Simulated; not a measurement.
# AlH3O: molecular dynamics (part 1 of 3)

The run: molecular dynamics of AlH3O. Method and program: RKS r2SCANh-D4/def2-SVP.

It belongs to a series of runs on one base structure; here: dynamics from the highest image of the converged band. Figures and captions count atoms from 1; the log counts them from 0 in places.

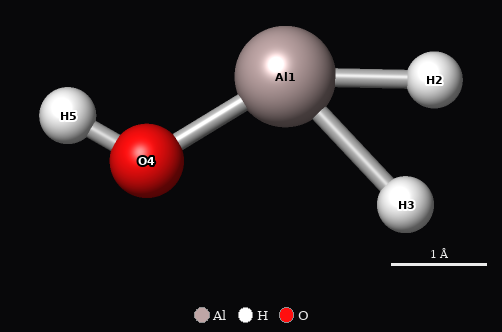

**Figure 1.** The structure as given in the input (ball-and-stick view, seen on its broad side; atoms are numbered from 1 in the order of the input). Sticks mark near contacts. Bond lengths as drawn: Al–H 1.57 to 1.85 Å, Al–O 1.71 Å and H–O 0.96 Å.

**Key numbers**

- outcome: finished
- mean temperature over the second half: 4514 K
- trajectory: 200 steps, 100 fs
- ensemble: nve
- temperature in the input: 100.0 K
- time step: 0.5 fs
- potential energy (last step): −8686.7808 eV
- mean-field energy (last step): −8686.7697 eV
- largest force (length of the vector) (last step): 3.556 eV/Å
- hardware: 1 thread of Intel Xeon @ 2.60GHz (Ice Lake), 24 GiB of memory available, shared host
- wall time: 3.6 min
- peak memory: 0.12 GiB

**Notes**

So short a trajectory is not equilibrated.

**Input**
```yaml
crystal:
  periodic: [false, false, false]
  atoms:
    - { symbol: Al, position_ang: [-0.213212, -0.213396, 0.586389] }
    - { symbol: H, position_ang: [1.176593, 0.016524, 1.275961] }
    - { symbol: H, position_ang: [1.496188, 0.146948, -0.036351] }
    - { symbol: O, position_ang: [-1.095351, -0.306449, -0.877032] }
    - { symbol: H, position_ang: [-2.036716, -0.490327, -0.834366] }
basis:
  gaussian: { orbitals: def2-SVP }
hamiltonian:
  xc: r2scanh
  dispersion: d4
md:
  timestep: 0.5
  n_steps: 200
  ensemble: nve
  temperature: 100.0
  initial_velocities: maxwell_boltzmann
  seed: 2486
```

Command:
```bash
dft run input.yaml --threads 1 --pin off --max-ram 2048MiB --backend cpu --events-out ev --progress --plain --runs-dir out
```

**What the program printed**
```
Engine: dft, x86_64-unknown-linux-gnu
Functional definition: r2SCANh
  parameter a = 0.1
  parameter k0 = 0.174
  parameter k1 = 0.065
  parameter a1 = 4.9479
  exchange = (1 - a)*r2scan_x(k0 = k0, k1 = k1, a1 = a1) + a*exact_x
  correlation = r2scan_c
474 factors; integrals over basis functions are off by at most 3.3e-4 eV
mean field evaluation 1: about -8678.4805 eV, gradient 5.3e1 eV
mean field evaluation 2: about -8649.6190 eV, gradient 1.2e2 eV
mean field evaluation 4: about -8683.1393 eV, gradient 1.5e1 eV
mean field evaluation 8: about -8684.5242 eV, gradient 1.1e-1 eV
mean field -8684.52431407 eV, -319.1503819601 hartree, gradient 4.7e-6 eV, S^2 0.000000; 0 other end points of the search recorded, 0 dependent functions left out
the calculation of the forces begins
reference -8684.52432288 eV, -319.1503822839 hartree; 12, 12 occupied and 35, 35 virtual orbitals, 474 factors
md step     0: t =     0.00 fs  T =   100.0 K  F+E_penalty+E_count = -8684.53643772 eV  E_kin = 0.038778 eV  conserved = -8684.49765972 eV  (23 SCF iters)
these checks for a lower state are left out or cut short: starts, cluster_reference, orbital_swaps, neighbouring_geometries, increment
474 factors; integrals over basis functions are off by at most 3.3e-4 eV
mean field evaluation 16: about -8684.5246 eV, gradient 3.4e-1 eV
mean field -8684.52417541 eV, -319.1503768643 hartree, gradient 3.1e-5 eV, S^2 0.000000; 0 other end points of the search recorded, 0 dependent functions left out
the calculation of the forces begins
reference -8684.52418422 eV, -319.1503771881 hartree; 12, 12 occupied and 35, 35 virtual orbitals, 474 factors
md step     1: t =     0.50 fs  T =    99.6 K  F+E_penalty+E_count = -8684.53629198 eV  E_kin = 0.038634 eV  conserved = -8684.49765836 eV  (26 SCF iters)
[... from here on the SCF iterations and repeated set-up lines of each step are left out, up to the last step ...]
md step     2: t =     1.00 fs  T =    98.6 K  F+E_penalty+E_count = -8684.53590252 eV  E_kin = 0.038248 eV  conserved = -8684.49765445 eV  (26 SCF iters)
md step     3: t =     1.50 fs  T =    97.2 K  F+E_penalty+E_count = -8684.53533086 eV  E_kin = 0.037682 eV  conserved = -8684.49764917 eV  (25 SCF iters)
md step     4: t =     2.00 fs  T =    95.5 K  F+E_penalty+E_count = -8684.53465949 eV  E_kin = 0.037016 eV  conserved = -8684.49764397 eV  (26 SCF iters)
md step     5: t =     2.50 fs  T =    93.7 K  F+E_penalty+E_count = -8684.53396961 eV  E_kin = 0.036330 eV  conserved = -8684.49763976 eV  (26 SCF iters)
md step     6: t =     3.00 fs  T =    92.0 K  F+E_penalty+E_count = -8684.53332676 eV  E_kin = 0.035690 eV  conserved = -8684.49763648 eV  (26 SCF iters)
md step     7: t =     3.50 fs  T =    90.6 K  F+E_penalty+E_count = -8684.53278205 eV  E_kin = 0.035149 eV  conserved = -8684.49763301 eV  (26 SCF iters)
md step     8: t =     4.00 fs  T =    89.6 K  F+E_penalty+E_count = -8684.53238964 eV  E_kin = 0.034762 eV  conserved = -8684.49762766 eV  (25 SCF iters)
md step     9: t =     4.50 fs  T =    89.3 K  F+E_penalty+E_count = -8684.53223357 eV  E_kin = 0.034615 eV  conserved = -8684.49761883 eV  (25 SCF iters)
md step    10: t =     5.00 fs  T =    89.9 K  F+E_penalty+E_count = -8684.53245293 eV  E_kin = 0.034847 eV  conserved = -8684.49760565 eV  (26 SCF iters)
md step    11: t =     5.50 fs  T =    92.0 K  F+E_penalty+E_count = -8684.53325571 eV  E_kin = 0.035668 eV  conserved = -8684.49758819 eV  (26 SCF iters)
md step    12: t =     6.00 fs  T =    96.3 K  F+E_penalty+E_count = -8684.53491853 eV  E_kin = 0.037351 eV  conserved = -8684.49756704 eV  (26 SCF iters)
md step    13: t =     6.50 fs  T =   103.8 K  F+E_penalty+E_count = -8684.53777866 eV  E_kin = 0.040236 eV  conserved = -8684.49754245 eV  (26 SCF iters)
md step    14: t =     7.00 fs  T =   115.3 K  F+E_penalty+E_count = -8684.54223109 eV  E_kin = 0.044718 eV  conserved = -8684.49751357 eV  (26 SCF iters)
md step    15: t =     7.50 fs  T =   132.2 K  F+E_penalty+E_count = -8684.54874320 eV  E_kin = 0.051265 eV  conserved = -8684.49747814 eV  (24 SCF iters)
md step    16: t =     8.00 fs  T =   155.9 K  F+E_penalty+E_count = -8684.55789124 eV  E_kin = 0.060458 eV  conserved = -8684.49743292 eV  (25 SCF iters)
md step    17: t =     8.50 fs  T =   188.3 K  F+E_penalty+E_count = -8684.57041256 eV  E_kin = 0.073038 eV  conserved = -8684.49737460 eV  (25 SCF iters)
md step    18: t =     9.00 fs  T =   232.0 K  F+E_penalty+E_count = -8684.58726003 eV  E_kin = 0.089959 eV  conserved = -8684.49730064 eV  (25 SCF iters)
md step    19: t =     9.50 fs  T =   289.9 K  F+E_penalty+E_count = -8684.60964569 eV  E_kin = 0.112436 eV  conserved = -8684.49720984 eV  (24 SCF iters)
md step    20: t =    10.00 fs  T =   366.1 K  F+E_penalty+E_count = -8684.63906572 eV  E_kin = 0.141964 eV  conserved = -8684.49710205 eV  (24 SCF iters)
md step    21: t =    10.50 fs  T =   465.0 K  F+E_penalty+E_count = -8684.67730772 eV  E_kin = 0.180329 eV  conserved = -8684.49697857 eV  (24 SCF iters)
md step    22: t =    11.00 fs  T =   592.1 K  F+E_penalty+E_count = -8684.72644142 eV  E_kin = 0.229600 eV  conserved = -8684.49684168 eV  (24 SCF iters)
md step    23: t =    11.50 fs  T =   753.3 K  F+E_penalty+E_count = -8684.78879417 eV  E_kin = 0.292098 eV  conserved = -8684.49669604 eV  (24 SCF iters)
md step    24: t =    12.00 fs  T =   955.0 K  F+E_penalty+E_count = -8684.86689593 eV  E_kin = 0.370345 eV  conserved = -8684.49655105 eV  (24 SCF iters)
md step    25: t =    12.50 fs  T =  1204.1 K  F+E_penalty+E_count = -8684.96335669 eV  E_kin = 0.466931 eV  conserved = -8684.49642578 eV  (24 SCF iters, 3 dispersion substeps)
md step    26: t =    13.00 fs  T =  1506.7 K  F+E_penalty+E_count = -8685.08061068 eV  E_kin = 0.584258 eV  conserved = -8684.49635293 eV  (28 SCF iters, 3 dispersion substeps)
md step    27: t =    13.50 fs  T =  1867.2 K  F+E_penalty+E_count = -8685.22045534 eV  E_kin = 0.724070 eV  conserved = -8684.49638518 eV  (28 SCF iters, 3 dispersion substeps)
md step    28: t =    14.00 fs  T =  2286.7 K  F+E_penalty+E_count = -8685.38331922 eV  E_kin = 0.886728 eV  conserved = -8684.49659148 eV  (27 SCF iters, 3 dispersion substeps)
md step    29: t =    14.50 fs  T =  2760.1 K  F+E_penalty+E_count = -8685.56732970 eV  E_kin = 1.070306 eV  conserved = -8684.49702383 eV  (28 SCF iters, 3 dispersion substeps)
md step    30: t =    15.00 fs  T =  3274.8 K  F+E_penalty+E_count = -8685.76757622 eV  E_kin = 1.269905 eV  conserved = -8684.49767090 eV  (27 SCF iters, 3 dispersion substeps)
md step    31: t =    15.50 fs  T =  3810.8 K  F+E_penalty+E_count = -8685.97617286 eV  E_kin = 1.477736 eV  conserved = -8684.49843680 eV  (26 SCF iters, 3 dispersion substeps)
md step    32: t =    16.00 fs  T =  4343.1 K  F+E_penalty+E_count = -8686.18335849 eV  E_kin = 1.684152 eV  conserved = -8684.49920656 eV  (23 SCF iters, 3 dispersion substeps)
md step    33: t =    16.50 fs  T =  4845.9 K  F+E_penalty+E_count = -8686.37901626 eV  E_kin = 1.879127 eV  conserved = -8684.49988949 eV  (23 SCF iters, 3 dispersion substeps)
md step    34: t =    17.00 fs  T =  5295.7 K  F+E_penalty+E_count = -8686.55400706 eV  E_kin = 2.053580 eV  conserved = -8684.50042728 eV  (22 SCF iters, 3 dispersion substeps)
md step    35: t =    17.50 fs  T =  5674.2 K  F+E_penalty+E_count = -8686.70110931 eV  E_kin = 2.200324 eV  conserved = -8684.50078568 eV  (21 SCF iters, 3 dispersion substeps)
md step    36: t =    18.00 fs  T =  5969.0 K  F+E_penalty+E_count = -8686.81560428 eV  E_kin = 2.314654 eV  conserved = -8684.50095029 eV  (22 SCF iters, 3 dispersion substeps)
md step    37: t =    18.50 fs  T =  6175.2 K  F+E_penalty+E_count = -8686.89555397 eV  E_kin = 2.394631 eV  conserved = -8684.50092317 eV  (23 SCF iters, 3 dispersion substeps)
md step    38: t =    19.00 fs  T =  6295.0 K  F+E_penalty+E_count = -8686.94178669 eV  E_kin = 2.441062 eV  conserved = -8684.50072513 eV  (23 SCF iters, 3 dispersion substeps)
md step    39: t =    19.50 fs  T =  6336.6 K  F+E_penalty+E_count = -8686.95760481 eV  E_kin = 2.457209 eV  conserved = -8684.50039575 eV  (22 SCF iters, 3 dispersion substeps)
md step    40: t =    20.00 fs  T =  6313.4 K  F+E_penalty+E_count = -8686.94820467 eV  E_kin = 2.448216 eV  conserved = -8684.49998894 eV  (22 SCF iters, 3 dispersion substeps)
md step    41: t =    20.50 fs  T =  6241.3 K  F+E_penalty+E_count = -8686.91983696 eV  E_kin = 2.420265 eV  conserved = -8684.49957153 eV  (22 SCF iters, 3 dispersion substeps)
md step    42: t =    21.00 fs  T =  6136.5 K  F+E_penalty+E_count = -8686.87880817 eV  E_kin = 2.379607 eV  conserved = -8684.49920100 eV  (23 SCF iters, 3 dispersion substeps)
md step    43: t =    21.50 fs  T =  6012.9 K  F+E_penalty+E_count = -8686.83059623 eV  E_kin = 2.331678 eV  conserved = -8684.49891825 eV  (22 SCF iters, 3 dispersion substeps)
md step    44: t =    22.00 fs  T =  5881.1 K  F+E_penalty+E_count = -8686.77930179 eV  E_kin = 2.280563 eV  conserved = -8684.49873829 eV  (24 SCF iters, 3 dispersion substeps)
md step    45: t =    22.50 fs  T =  5747.7 K  F+E_penalty+E_count = -8686.72749866 eV  E_kin = 2.228847 eV  conserved = -8684.49865203 eV  (25 SCF iters, 3 dispersion substeps)
md step    46: t =    23.00 fs  T =  5615.9 K  F+E_penalty+E_count = -8686.67636356 eV  E_kin = 2.177733 eV  conserved = -8684.49863077 eV  (23 SCF iters, 3 dispersion substeps)
md step    47: t =    23.50 fs  T =  5486.1 K  F+E_penalty+E_count = -8686.62604636 eV  E_kin = 2.127407 eV  conserved = -8684.49863921 eV  (21 SCF iters, 3 dispersion substeps)
md step    48: t =    24.00 fs  T =  5357.5 K  F+E_penalty+E_count = -8686.57619365 eV  E_kin = 2.077549 eV  conserved = -8684.49864433 eV  (23 SCF iters, 3 dispersion substeps)
md step    49: t =    24.50 fs  T =  5229.3 K  F+E_penalty+E_count = -8686.52645771 eV  E_kin = 2.027833 eV  conserved = -8684.49862452 eV  (23 SCF iters, 3 dispersion substeps)
md step    50: t =    25.00 fs  T =  5101.5 K  F+E_penalty+E_count = -8686.47684298 eV  E_kin = 1.978269 eV  conserved = -8684.49857432 eV  (23 SCF iters, 3 dispersion substeps)
md step    51: t =    25.50 fs  T =  4975.3 K  F+E_penalty+E_count = -8686.42783703 eV  E_kin = 1.929340 eV  conserved = -8684.49849670 eV  (23 SCF iters, 3 dispersion substeps)
md step    52: t =    26.00 fs  T =  4853.2 K  F+E_penalty+E_count = -8686.38037780 eV  E_kin = 1.881975 eV  conserved = -8684.49840235 eV  (23 SCF iters, 3 dispersion substeps)
md step    53: t =    26.50 fs  T =  4738.3 K  F+E_penalty+E_count = -8686.33570268 eV  E_kin = 1.837399 eV  conserved = -8684.49830410 eV  (23 SCF iters, 3 dispersion substeps)
md step    54: t =    27.00 fs  T =  4633.9 K  F+E_penalty+E_count = -8686.29515516 eV  E_kin = 1.796941 eV  conserved = -8684.49821387 eV  (23 SCF iters, 3 dispersion substeps)
md step    55: t =    27.50 fs  T =  4543.5 K  F+E_penalty+E_count = -8686.26000279 eV  E_kin = 1.761863 eV  conserved = -8684.49814005 eV  (23 SCF iters, 3 dispersion substeps)
md step    56: t =    28.00 fs  T =  4469.6 K  F+E_penalty+E_count = -8686.23130108 eV  E_kin = 1.733214 eV  conserved = -8684.49808687 eV  (23 SCF iters, 3 dispersion substeps)
md step    57: t =    28.50 fs  T =  4414.3 K  F+E_penalty+E_count = -8686.20982064 eV  E_kin = 1.711765 eV  conserved = -8684.49805550 eV  (24 SCF iters, 3 dispersion substeps)
md step    58: t =    29.00 fs  T =  4378.7 K  F+E_penalty+E_count = -8686.19602310 eV  E_kin = 1.697977 eV  conserved = -8684.49804642 eV  (25 SCF iters, 3 dispersion substeps)
md step    59: t =    29.50 fs  T =  4363.3 K  F+E_penalty+E_count = -8686.19004981 eV  E_kin = 1.691989 eV  conserved = -8684.49806107 eV  (25 SCF iters, 3 dispersion substeps)
md step    60: t =    30.00 fs  T =  4367.4 K  F+E_penalty+E_count = -8686.19170082 eV  E_kin = 1.693600 eV  conserved = -8684.49810100 eV  (25 SCF iters, 3 dispersion substeps)
md step    61: t =    30.50 fs  T =  4389.7 K  F+E_penalty+E_count = -8686.20040132 eV  E_kin = 1.702233 eV  conserved = -8684.49816877 eV  (26 SCF iters, 3 dispersion substeps)
md step    62: t =    31.00 fs  T =  4427.4 K  F+E_penalty+E_count = -8686.21514234 eV  E_kin = 1.716870 eV  conserved = -8684.49827221 eV  (26 SCF iters, 3 dispersion substeps)
md step    63: t =    31.50 fs  T =  4476.6 K  F+E_penalty+E_count = -8686.23436907 eV  E_kin = 1.735951 eV  conserved = -8684.49841759 eV  (26 SCF iters, 3 dispersion substeps)
md step    64: t =    32.00 fs  T =  4531.7 K  F+E_penalty+E_count = -8686.25590736 eV  E_kin = 1.757307 eV  conserved = -8684.49860013 eV  (25 SCF iters, 3 dispersion substeps)
md step    65: t =    32.50 fs  T =  4585.8 K  F+E_penalty+E_count = -8686.27707658 eV  E_kin = 1.778268 eV  conserved = -8684.49880887 eV  (25 SCF iters, 3 dispersion substeps)
md step    66: t =    33.00 fs  T =  4631.1 K  F+E_penalty+E_count = -8686.29490003 eV  E_kin = 1.795858 eV  conserved = -8684.49904229 eV  (25 SCF iters, 3 dispersion substeps)
md step    67: t =    33.50 fs  T =  4659.5 K  F+E_penalty+E_count = -8686.30614381 eV  E_kin = 1.806843 eV  conserved = -8684.49930115 eV  (25 SCF iters, 3 dispersion substeps)
md step    68: t =    34.00 fs  T =  4661.7 K  F+E_penalty+E_count = -8686.30726929 eV  E_kin = 1.807701 eV  conserved = -8684.49956868 eV  (25 SCF iters, 3 dispersion substeps)
md step    69: t =    34.50 fs  T =  4628.1 K  F+E_penalty+E_count = -8686.29453830 eV  E_kin = 1.794703 eV  conserved = -8684.49983522 eV  (25 SCF iters, 3 dispersion substeps)
md step    70: t =    35.00 fs  T =  4549.3 K  F+E_penalty+E_count = -8686.26422067 eV  E_kin = 1.764129 eV  conserved = -8684.50009173 eV  (25 SCF iters, 3 dispersion substeps)
md step    71: t =    35.50 fs  T =  4416.5 K  F+E_penalty+E_count = -8686.21294098 eV  E_kin = 1.712639 eV  conserved = -8684.50030234 eV  (25 SCF iters, 3 dispersion substeps)
md step    72: t =    36.00 fs  T =  4223.4 K  F+E_penalty+E_count = -8686.13818531 eV  E_kin = 1.637756 eV  conserved = -8684.50042963 eV  (25 SCF iters, 3 dispersion substeps)
md step    73: t =    36.50 fs  T =  3967.9 K  F+E_penalty+E_count = -8686.03905262 eV  E_kin = 1.538672 eV  conserved = -8684.50038081 eV  (26 SCF iters, 3 dispersion substeps)
md step    74: t =    37.00 fs  T =  3655.4 K  F+E_penalty+E_count = -8685.91755159 eV  E_kin = 1.417481 eV  conserved = -8684.50007019 eV  (25 SCF iters, 3 dispersion substeps)
md step    75: t =    37.50 fs  T =  3302.2 K  F+E_penalty+E_count = -8685.77993383 eV  E_kin = 1.280525 eV  conserved = -8684.49940923 eV  (25 SCF iters, 3 dispersion substeps)
md step    76: t =    38.00 fs  T =  2938.1 K  F+E_penalty+E_count = -8685.63775465 eV  E_kin = 1.139343 eV  conserved = -8684.49841201 eV  (25 SCF iters, 3 dispersion substeps)
md step    77: t =    38.50 fs  T =  2606.0 K  F+E_penalty+E_count = -8685.50774427 eV  E_kin = 1.010571 eV  conserved = -8684.49717281 eV  (26 SCF iters, 3 dispersion substeps)
md step    78: t =    39.00 fs  T =  2357.2 K  F+E_penalty+E_count = -8685.41002460 eV  E_kin = 0.914078 eV  conserved = -8684.49594654 eV  (26 SCF iters, 3 dispersion substeps)
md step    79: t =    39.50 fs  T =  2241.2 K  F+E_penalty+E_count = -8685.36416618 eV  E_kin = 0.869093 eV  conserved = -8684.49507316 eV  (25 SCF iters, 3 dispersion substeps)
md step    80: t =    40.00 fs  T =  2292.8 K  F+E_penalty+E_count = -8685.38397149 eV  E_kin = 0.889100 eV  conserved = -8684.49487160 eV  (27 SCF iters, 3 dispersion substeps)
md step    81: t =    40.50 fs  T =  2520.2 K  F+E_penalty+E_count = -8685.47276448 eV  E_kin = 0.977293 eV  conserved = -8684.49547188 eV  (25 SCF iters, 3 dispersion substeps)
md step    82: t =    41.00 fs  T =  2900.6 K  F+E_penalty+E_count = -8685.62153985 eV  E_kin = 1.124802 eV  conserved = -8684.49673763 eV  (22 SCF iters, 3 dispersion substeps)
md step    83: t =    41.50 fs  T =  3385.2 K  F+E_penalty+E_count = -8685.81104636 eV  E_kin = 1.312709 eV  conserved = -8684.49833771 eV  (22 SCF iters, 3 dispersion substeps)
md step    84: t =    42.00 fs  T =  3911.9 K  F+E_penalty+E_count = -8686.01681565 eV  E_kin = 1.516953 eV  conserved = -8684.49986303 eV  (22 SCF iters, 3 dispersion substeps)
md step    85: t =    42.50 fs  T =  4420.1 K  F+E_penalty+E_count = -8686.21506428 eV  E_kin = 1.714020 eV  conserved = -8684.50104460 eV  (22 SCF iters, 3 dispersion substeps)
md step    86: t =    43.00 fs  T =  4861.4 K  F+E_penalty+E_count = -8686.38693400 eV  E_kin = 1.885170 eV  conserved = -8684.50176393 eV  (21 SCF iters, 3 dispersion substeps)
md step    87: t =    43.50 fs  T =  5205.0 K  F+E_penalty+E_count = -8686.52041377 eV  E_kin = 2.018387 eV  conserved = -8684.50202664 eV  (22 SCF iters, 3 dispersion substeps)
md step    88: t =    44.00 fs  T =  5437.0 K  F+E_penalty+E_count = -8686.61026100 eV  E_kin = 2.108346 eV  conserved = -8684.50191546 eV  (21 SCF iters, 3 dispersion substeps)
md step    89: t =    44.50 fs  T =  5557.7 K  F+E_penalty+E_count = -8686.65673039 eV  E_kin = 2.155172 eV  conserved = -8684.50155885 eV  (21 SCF iters, 3 dispersion substeps)
md step    90: t =    45.00 fs  T =  5577.4 K  F+E_penalty+E_count = -8686.66386443 eV  E_kin = 2.162786 eV  conserved = -8684.50107809 eV  (21 SCF iters, 3 dispersion substeps)
md step    91: t =    45.50 fs  T =  5511.5 K  F+E_penalty+E_count = -8686.63779365 eV  E_kin = 2.137237 eV  conserved = -8684.50055699 eV  (21 SCF iters, 3 dispersion substeps)
md step    92: t =    46.00 fs  T =  5377.6 K  F+E_penalty+E_count = -8686.58536128 eV  E_kin = 2.085310 eV  conserved = -8684.50005146 eV  (23 SCF iters, 3 dispersion substeps)
md step    93: t =    46.50 fs  T =  5192.3 K  F+E_penalty+E_count = -8686.51308677 eV  E_kin = 2.013489 eV  conserved = -8684.49959820 eV  (22 SCF iters, 3 dispersion substeps)
md step    94: t =    47.00 fs  T =  4970.6 K  F+E_penalty+E_count = -8686.42668690 eV  E_kin = 1.927480 eV  conserved = -8684.49920683 eV  (22 SCF iters, 3 dispersion substeps)
md step    95: t =    47.50 fs  T =  4725.5 K  F+E_penalty+E_count = -8686.33136641 eV  E_kin = 1.832473 eV  conserved = -8684.49889364 eV  (21 SCF iters, 3 dispersion substeps)
md step    96: t =    48.00 fs  T =  4468.7 K  F+E_penalty+E_count = -8686.23152134 eV  E_kin = 1.732871 eV  conserved = -8684.49865078 eV  (23 SCF iters, 3 dispersion substeps)
md step    97: t =    48.50 fs  T =  4208.6 K  F+E_penalty+E_count = -8686.13049334 eV  E_kin = 1.632020 eV  conserved = -8684.49847334 eV  (22 SCF iters, 3 dispersion substeps)
md step    98: t =    49.00 fs  T =  3951.5 K  F+E_penalty+E_count = -8686.03067594 eV  E_kin = 1.532326 eV  conserved = -8684.49834960 eV  (22 SCF iters, 3 dispersion substeps)
md step    99: t =    49.50 fs  T =  3701.7 K  F+E_penalty+E_count = -8685.93370730 eV  E_kin = 1.435442 eV  conserved = -8684.49826488 eV  (22 SCF iters, 3 dispersion substeps)
md step   100: t =    50.00 fs  T =  3461.9 K  F+E_penalty+E_count = -8685.84067091 eV  E_kin = 1.342460 eV  conserved = -8684.49821086 eV  (22 SCF iters, 3 dispersion substeps)
md step   101: t =    50.50 fs  T =  3233.9 K  F+E_penalty+E_count = -8685.75223218 eV  E_kin = 1.254053 eV  conserved = -8684.49817878 eV  (22 SCF iters, 3 dispersion substeps)
```
